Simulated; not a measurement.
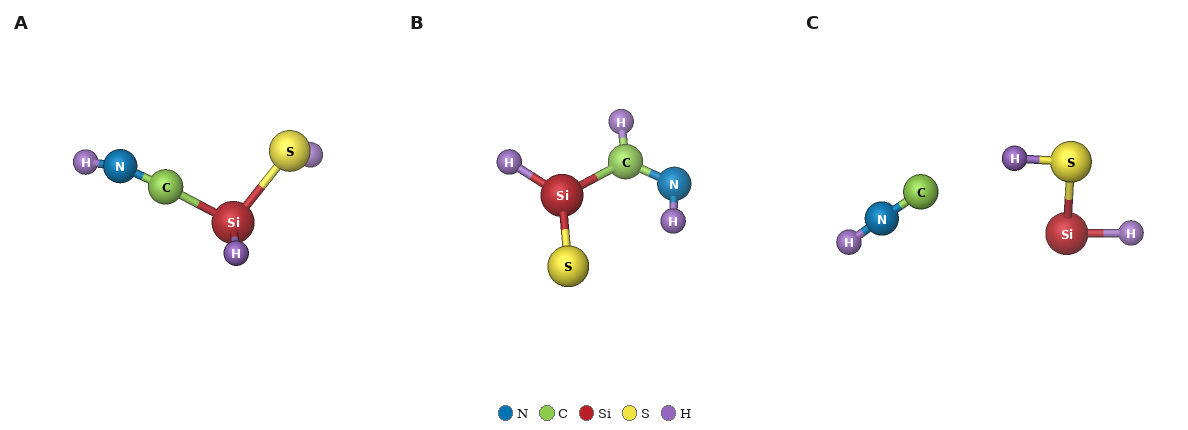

3 stationary structures of one formula. Geometries: PBE0-D4/def2-TZVP. Electronic energies: PBE0-D4/def2-TZVP, without zero-point energy. No frequency run is at hand to confirm each as a minimum. Each is one conformer, not always the lowest.

Rank them by energy, lowest first.

B is lowest (Cs); A lies 0.869 eV above it (C1), C lies 1.775 eV above it.

Run times: 3 timed runs behind this (inputs of 7 atoms) took 25 to 65 s of wall time each, on 2 threads of Arm Neoverse V1. The hosts were shared with other jobs. The program was a development build.
